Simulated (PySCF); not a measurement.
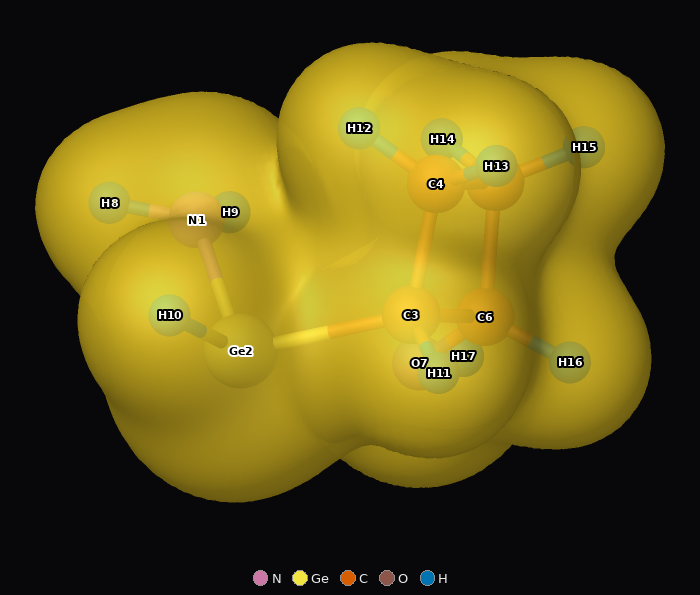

C4H10GeNO (doublet). Isosurface of the electron density at 0.05 e/Å³ (yellow), seen from one side.

Geometry: GFN2-xTB.

All numbers below come from UKS B3LYP, def2-TZVP-core on Ge, pcH-1 on C H N O, non-relativistic, mean-field spin-orbit, GIAO in PySCF.

```xyz
17

N     1.7759   -0.2515   -1.3916
Ge    1.9454    0.3591    0.3474
C     0.0874    0.0003    1.1625
C    -0.6277   -1.2077    0.5599
C    -1.4860   -0.2534   -0.2816
C    -0.8971    0.9407    0.4910
O    -0.2042    1.9026   -0.2704
H     2.6305   -0.5266   -1.8537
H     1.2435    0.3275   -2.0249
H     2.7849   -0.9083    0.8603
H     0.1420    0.0474    2.2479
H     0.0029   -1.8894   -0.0076
H    -1.1999   -1.7760    1.2937
H    -1.2006   -0.2411   -1.3315
H    -2.5639   -0.3818   -0.1957
H    -1.6147    1.4343    1.1614
H    -0.8254    2.4357   -0.7771
```

**How is the density connected at this value?**

At this value the surface is in one piece. It bridges the sampled C–O (1.41 Å), C–C (1.52 Å), Ge–N (1.85 Å) and C–Ge (2.06 Å) contacts, where the density stays above the isovalue. On the grid the lowest density along these lines, outside the cores, is 1.8 e/Å³ (C–O, 1.41 Å), 1.7 e/Å³ (C–C, 1.52 Å), 0.91 e/Å³ (Ge–N, 1.85 Å) and 0.73 e/Å³ (C–Ge, 2.06 Å).

The PySCF run behind this (17 atoms in its input) took 3.6 min of wall time on one thread of Arm Neoverse V1, with a peak memory of 1.4 GiB. The host was shared with other jobs, which can slow a run.
